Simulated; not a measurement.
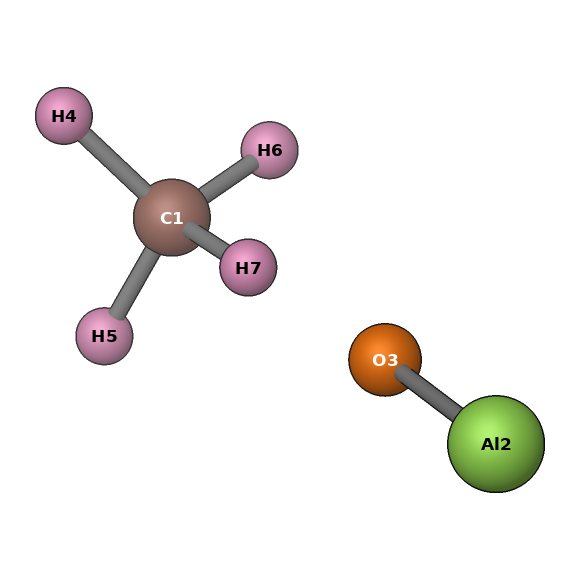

The atoms are numbered. Charge −1, singlet. Computed geometry: PBE-D4/def2-SVPD optimisation. No frequency run is at hand to confirm it as a minimum.

Give the bond lengths.

| bond | length (Å) |
| --- | --- |
| C1–H4 | 1.108 |
| C1–H5 | 1.108 |
| C1–H6 | 1.108 |
| C1–H7 | 1.121 |
| Al2–O3 | 1.681 |

The calculation behind this (7 atoms in its input) took 30 s of wall time on 2 threads of Arm Neoverse V2. The host was shared with other jobs. The program was a development build.
